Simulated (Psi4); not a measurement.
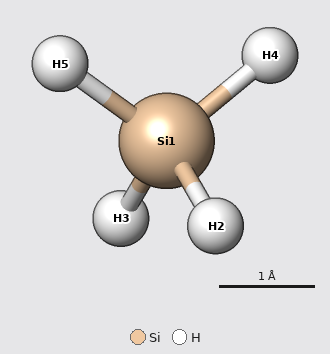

Figure 1. The structure (ball-and-stick view, seen at a tilt; atoms are numbered from 1 in the order of the input).

# Excited-state calculation, with input and output: SiH4

System: SiH4.
Method: TDA (KMLYP)/6-311+G*, RKS, DKH2 (Psi4 1.11).

The geometry comes from this level: PBE0-D4/def2-TZVP.

## What the program printed
```
Psi4 1.11 release

Relativistic analytic gradients are not implemented yet, re-routing to finite differences.

   => Loading Basis Set <=

    Name: 6-311+G*
    Role: ORBITAL
    Keyword: BASIS

         ---------------------------------------------------------
                                   SCF
                              RKS Reference
                        1 Threads,   1525 MiB Core
         ---------------------------------------------------------

  ==> Geometry <==

    Molecular point group: c1
    Full point group: C1

    Geometry (in Angstrom), charge = 0, multiplicity = 1:

       Center              X                  Y                   Z               Mass
    ------------   -----------------  -----------------  -----------------  -----------------
         SI           0.000000000000     0.000000000000    -0.000015743219    27.976926534650
         H            0.967600000000    -0.688400000000     0.890984256781     1.007825032230
         H           -1.331000000000     0.044900000000     0.656084256781     1.007825032230
         H           -0.105100000000    -0.740300000000    -1.282515743219     1.007825032230
         H            0.468500000000     1.383800000000    -0.264115743219     1.007825032230

  Running in c1 symmetry.

  Rotational constants: A =      2.84607  B =      2.84604  C =      2.84571 [cm^-1]
  Rotational constants: A =  85323.15486  B =  85321.99254  C =  85312.20167 [MHz]
  Nuclear repulsion =   21.270588269772578

  Charge       = 0
  Multiplicity = 1
  Electrons    = 18
  Nalpha       = 9
  Nbeta        = 9

  ==> Algorithm <==

  SCF Algorithm Type is DF.
  DIIS enabled.
  MOM disabled.
  Fractional occupation disabled.
  Guess Type is SAD.
  Energy threshold   = 1.00e-06
  Density threshold  = 1.00e-06
  Integral threshold = 1.00e-12

  ==> Primary Basis <==

  Basis Set: 6-311+G*
    Blend: 6-311+G*
    Number of shells: 26
    Number of basis functions: 42
    Number of Cartesian functions: 43
    Spherical Harmonics?: true
    Max angular momentum: 2

  ==> DFT Potential <==

   => LibXC <=

    Version 7.1.2

   => Composite Functional: KMLYP <=

    KMLYP Hyb-GGA Exchange-Correlation Functional

    Deriv               =              1
    GGA                 =           TRUE
    Meta                =          FALSE

    Exchange Hybrid     =           TRUE
    MP2 Hybrid          =          FALSE

   => Exchange Functionals <=

    0.4430   Slater exchange

   => Exact (HF) Exchange <=

    0.5570               HF

   => Correlation Functionals <=

    0.5520   Vosko, Wilk & Nusair (VWN5_RPA)
    0.4480   Lee, Yang & Parr

   => LibXC Density Thresholds  <==

    XC_HYB_GGA_XC_KMLYP:  1.00E-15

   => Molecular Quadrature <=

    Radial Scheme          =       TREUTLER
    Pruning Scheme         =           NONE
    Nuclear Scheme         =       TREUTLER

    Blocking Scheme        =         OCTREE
    BS radius alpha        =              1
    Pruning alpha          =              1
    Radial Points          =             75
    Spherical Points       =            302
    Total Points           =         110413
    Total Blocks           =            877
    Max Points             =            256
    Max Functions          =             42
    Weights Tolerance      =       1.00E-15

   => Loading Basis Set <=

    Name: (6-311+G* AUX)
    Role: JKFIT
    Keyword: DF_BASIS_SCF

   => Loading Basis Set <=

    Name: (6-311+G* AUX)
    Role: DECON
    Keyword: BASIS_RELATIVISTIC

  ==> Integral Setup <==

  DFHelper Memory: AOs need 0.004 GiB; user supplied 1.001 GiB.
  SCF_SUBTYPE=INCORE selected. In-core MEM_DF algorithm will be used.
  Using in-core AOs.

  ==> MemDFJK: Density-Fitted J/K Matrices <==

    J tasked:                   Yes
    K tasked:                   Yes
    wK tasked:                   No
    Memory [MiB]:              1024
    Algorithm:                 Core
    Schwarz Cutoff:           1E-12
    Mask sparsity (%):       0.0000
    Fitting Condition:        1E-10

   => Auxiliary Basis Set <=

  Basis Set: (6-311+G* AUX)
    Blend: HEAVY-AUG-CC-PVTZ-JKFIT
    Number of shells: 82
    Number of basis functions: 266
    Number of Cartesian functions: 320
    Spherical Harmonics?: true
    Max angular momentum: 4

  Cached 100.0% of DFT collocation blocks in 0.117 [GiB].

    Computing 2-order Douglas-Kroll-Hess integrals.
    Adding Douglas-Kroll-Hess corrections to the potential integrals.
  Minimum eigenvalue in the overlap matrix is 1.0401678631E-02.
  Reciprocal condition number of the overlap matrix is 1.8868665907E-03.
    Using symmetric orthogonalization.

  ==> Pre-Iterations <==

  SCF Guess: Superposition of Atomic Densities via on-the-fly atomic UHF (no occupation information).

   -------------------------
    Irrep   Nso     Nmo
   -------------------------
     A         42      42
   -------------------------
    Total      42      42
   -------------------------

  ==> Iterations <==

                           Total Energy        Delta E     RMS |[F,P]|

   @DF-RKS iter SAD:  -291.70240107130195   -2.91702e+02   0.00000e+00
   @DF-RKS iter   1:  -292.12337512875297   -4.20974e-01   7.04704e-03 DIIS/ADIIS
   @DF-RKS iter   2:  -292.14389951153152   -2.05244e-02   3.48135e-03 DIIS/ADIIS
   @DF-RKS iter   3:  -292.14828823376348   -4.38872e-03   1.51549e-04 DIIS/ADIIS
   @DF-RKS iter   4:  -292.14833771300283   -4.94792e-05   2.94736e-05 DIIS
   @DF-RKS iter   5:  -292.14833942474519   -1.71174e-06   5.20494e-06 DIIS
   @DF-RKS iter   6:  -292.14833946264241   -3.78972e-08   1.99802e-07 DIIS
  Energy and wave function converged.

  ==> Post-Iterations <==

   Electrons on quadrature grid:
      Ntotal   =   18.0000004909 ; deviation = 4.909e-07

    Orbital Energies [Eh]
    ---------------------

    Doubly Occupied:

       1A    -67.302374     2A     -5.687985     3A     -3.919130
       4A     -3.919130     5A     -3.919130     6A     -0.658369
       7A     -0.435208     8A     -0.435187     9A     -0.435170

    Virtual:

      10A      0.024200    11A      0.047300    12A      0.047307
      13A      0.047309    14A      0.076878    15A      0.076885
      16A      0.076893    17A      0.170929    18A      0.293413
      19A      0.293418    20A      0.293421    21A      0.414970
      22A      0.414996    23A      0.415011    24A      0.430803
      25A      0.550430    26A      0.645845    27A      0.645847
      28A      0.946048    29A      0.946072    30A      0.946080
      31A      1.305294    32A      1.305301    33A      1.305303
      34A      2.513695    35A      2.513702    36A      2.513704
      37A      2.626044    38A      5.532405    39A     11.612164
      40A     11.612167    41A     11.612169    42A    136.060440

    Final Occupation by Irrep:
              A
    DOCC [     9 ]
    NA   [     9 ]
    NB   [     9 ]

  @DF-RKS Final Energy:  -292.14833946264241

   => Energetics <=

    Nuclear Repulsion Energy =             21.2705882697725777
    One-Electron Energy =                -446.4869826860475541
    Two-Electron Energy =                 143.0915697055155817
    DFT Exchange-Correlation Energy =     -10.0235147518830416
    Empirical Dispersion Energy =           0.0000000000000000
    VV10 Nonlocal Energy =                  0.0000000000000000
    Total Energy =                       -292.1483394626424683

Computation Completed

Properties will be evaluated at   0.000000,   0.000000,   0.000000 [a0]

Properties computed using the SCF density matrix

 Multipole Moments:

 ------------------------------------------------------------------------------------
     Multipole            Electronic (a.u.)      Nuclear  (a.u.)        Total (a.u.)
 ------------------------------------------------------------------------------------

 L = 1.  Multiply by 2.5417464519 to convert [e a0] to [Debye]
 Dipole X            :         -0.0000007            0.0000000           -0.0000007
 Dipole Y            :         -0.0000045            0.0000000           -0.0000045
 Dipole Z            :         -0.0006438            0.0004094           -0.0002345
 Magnitude           :                                                    0.0002345

 ------------------------------------------------------------------------------------

	total time  =          2 seconds =       0.03 minutes

******************************************************************************************
**********                               WARNING                                **********
**********       The names of excited state variables changed between 1.5       **********
**********     and 1.6. For a quick solution, remove the symmetry specifier     **********
**********   from the variable name. For full details, see 'Notes on Psivars'   **********
**********                        in the documentation.                         **********
******************************************************************************************

         ---------------------------------------------------------
                         TDSCF excitation energies
         ---------------------------------------------------------

  ==> Options <==

     Residual threshold  : 1.0000e-04
     Initial guess       : denominators
     Reference           : RHF
     Solver type         : TDA (Davidson)

  ==> Requested Excitations <==

      6 singlet states with A symmetry

  ==> Seeking the lowest 6 singlet states with A symmetry

                         Generalized Davidson Solver

  ==> Options <==

    Max number of iterations        = 60
    Eigenvector tolerance           = 1.0000e-04
    Max number of expansion vectors = 1200

  => Iterations <=
                           Max[D[value]]     Max[|R|]   # vectors
  DavidsonSolver iter   1:   3.62469e-01  3.19125e-02     24
  DavidsonSolver iter   2:   2.12331e-03  5.34296e-03     30
  DavidsonSolver iter   3:   2.14685e-05  9.19503e-04     36
  DavidsonSolver iter   4:   3.90657e-07  1.23582e-04     42
  DavidsonSolver iter   5:   4.44683e-09  1.68754e-05     45      Converged

******************************************************************************************
**********                               WARNING                                **********
**********  Length-gauge rotatory strengths are **NOT** gauge-origin invariant  **********
******************************************************************************************

                                    Excitation Energy         Total Energy        Oscillator Strength             Rotatory Strength
     #   Sym: GS->ES (Trans)        au              eV              au          au (length)    au (velocity)    au (length)    au (velocity)
    ---- -------------------- --------------- --------------- --------------- --------------- --------------- --------------- ---------------
     1        A->A (1 A)       0.35519         9.66530        -291.79315       0.1930          0.1717          0.0000          0.0000
     2        A->A (1 A)       0.35521         9.66575        -291.79313       0.1931          0.1717          0.0000          0.0000
     3        A->A (1 A)       0.35523         9.66629        -291.79311       0.1931          0.1717         -0.0000         -0.0000
     4        A->A (1 A)       0.36031         9.80441        -291.78803       0.0000          0.0000          0.0000          0.0000
     5        A->A (1 A)       0.36032         9.80476        -291.78802       0.0000          0.0000         -0.0000         -0.0000
     6        A->A (1 A)       0.36033         9.80518        -291.78801       0.0000          0.0000         -0.0000         -0.0000

Contributing excitations
Only contributions with abs(coeff) > 1.00e-01 will be printed:

Excited State    1 (1 A):   0.35519 au   128.28 nm f = 0.1930
  Sums of squares: Xssq =  1.000000e+00
      8a  ->  11a    -0.129268 ( 1.671%)
      9a  ->  10a    -0.960951 (92.343%)
      9a  ->  12a     0.131203 ( 1.721%)
      9a  ->  17a    -0.100532 ( 1.011%)

Excited State    2 (1 A):   0.35521 au   128.27 nm f = 0.1931
  Sums of squares: Xssq =  1.000000e+00
      8a  ->  10a     0.960647 (92.284%)
      8a  ->  12a     0.119585 ( 1.430%)
      8a  ->  17a     0.100499 ( 1.010%)
      9a  ->  11a     0.131858 ( 1.739%)

Excited State    3 (1 A):   0.35523 au   128.26 nm f = 0.1931
  Sums of squares: Xssq =  1.000000e+00
      7a  ->  10a    -0.960653 (92.285%)
      7a  ->  13a     0.191858 ( 3.681%)
      7a  ->  17a    -0.100501 ( 1.010%)
      8a  ->  12a     0.101115 ( 1.022%)

Excited State    4 (1 A):   0.36031 au   126.46 nm f = 0.0000
  Sums of squares: Xssq =  1.000000e+00
      8a  ->  11a    -0.491336 (24.141%)
      8a  ->  14a    -0.502476 (25.248%)
      9a  ->  12a    -0.490544 (24.063%)
      9a  ->  15a     0.503433 (25.345%)

Excited State    5 (1 A):   0.36032 au   126.45 nm f = 0.0000
  Sums of squares: Xssq =  1.000000e+00
      7a  ->  11a    -0.490861 (24.094%)
      7a  ->  14a    -0.502157 (25.216%)
      9a  ->  13a     0.490608 (24.070%)
      9a  ->  16a     0.503633 (25.365%)

Excited State    6 (1 A):   0.36033 au   126.45 nm f = 0.0000
  Sums of squares: Xssq =  1.000000e+00
      7a  ->  12a    -0.492325 (24.238%)
      7a  ->  15a     0.499616 (24.962%)
      8a  ->  13a    -0.492686 (24.274%)
      8a  ->  16a    -0.500185 (25.019%)

******************************************************************************************
**********                               WARNING                                **********
**********       The names of excited state variables changed between 1.5       **********
**********     and 1.6. For a quick solution, remove the symmetry specifier     **********
**********   from the variable name. For full details, see 'Notes on Psivars'   **********
**********                        in the documentation.                         **********
******************************************************************************************
```

## Standard output
```
root 1: 9.6653 eV  f = 0.1930  A
root 2: 9.6658 eV  f = 0.1931  A
root 3: 9.6663 eV  f = 0.1931  A
root 4: 9.8044 eV  f = 0.0000  A
root 5: 9.8048 eV  f = 0.0000  A
root 6: 9.8052 eV  f = 0.0000  A
KMLYP energy: -292.1483394626 Eh
```

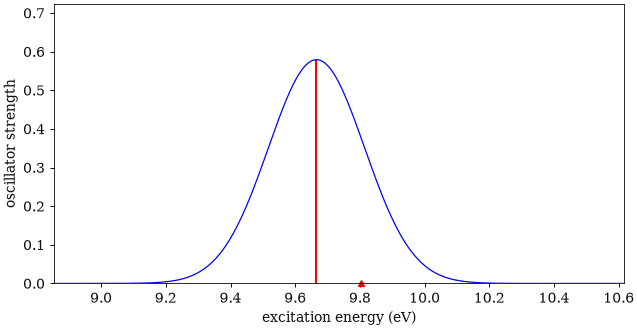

Figure 2. Computed excitations as sticks (degenerate states added up, dark ones marked on the axis), with a Gaussian envelope of 0.35 eV full width at half maximum, scaled to the tallest. Of the 6 states the lowest lies at 9.67 eV (f = 0.193); the strongest line is at 9.67 eV, or 128 nm (f = 0.579, summed over 3 states that lie within 0.004 eV).

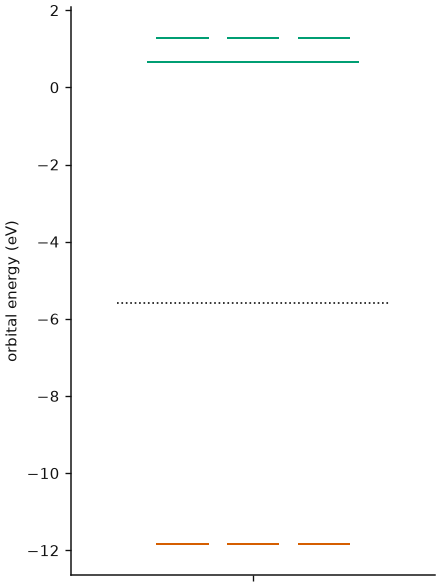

Figure 3. Orbital energies near the frontier; the dotted line parts filled from empty levels, and levels within 0.02 eV of each other stand side by side. Highest filled −11.84 eV, lowest empty 0.66 eV, 12.50 eV apart.

The run was set up as follows.

## Input (job.py)
```python
import psi4

psi4.set_memory('1600 MB')
psi4.set_num_threads(1)
psi4.set_output_file('psi4.out', False)

molecule = psi4.geometry("""
Si     0.000000     0.000000    -0.000100
H      0.967600    -0.688400     0.890900
H     -1.331000     0.044900     0.656000
H     -0.105100    -0.740300    -1.282600
H      0.468500     1.383800    -0.264200
units angstrom
""")

psi4.set_options({
    'basis': '6-311+G*',
    'reference': 'rks',
    'scf_type': 'df',
    'save_jk': True,
    'relativistic': 'dkh',
    'dkh_order': 2,
})

from psi4.driver.procrouting.response.scf_response import tdscf_excitations
result, w = psi4.energy("KMLYP", molecule=molecule, return_wfn=True)
states = tdscf_excitations(w, states=6, tda=True)
for k, s in enumerate(states, 1):
    print(f"root {k}: {s['EXCITATION ENERGY'] * 27.211386:.4f} eV  f = {s['OSCILLATOR STRENGTH (LEN)']:.4f}  {s['SYMMETRY']}")
print(f'KMLYP energy: {result:.10f} Eh')
```

Launched with:
```bash
python job.py
```

## Results in brief

| quantity | value |
| --- | --- |
| outcome | converged |
| total energy | −292.148339 hartree |
| basis functions | 42 |
| HOMO | −11.84 eV |
| LUMO | 0.66 eV |
| dipole moment | 0.00 D |
| lowest excitation | 9.67 eV |
| hardware | 1 thread of Intel Xeon @ 2.50GHz (Skylake/Cascade Lake), 16 GiB of memory available, shared host |
| wall time | 8.7 s |
| peak memory | 0.33 GiB |
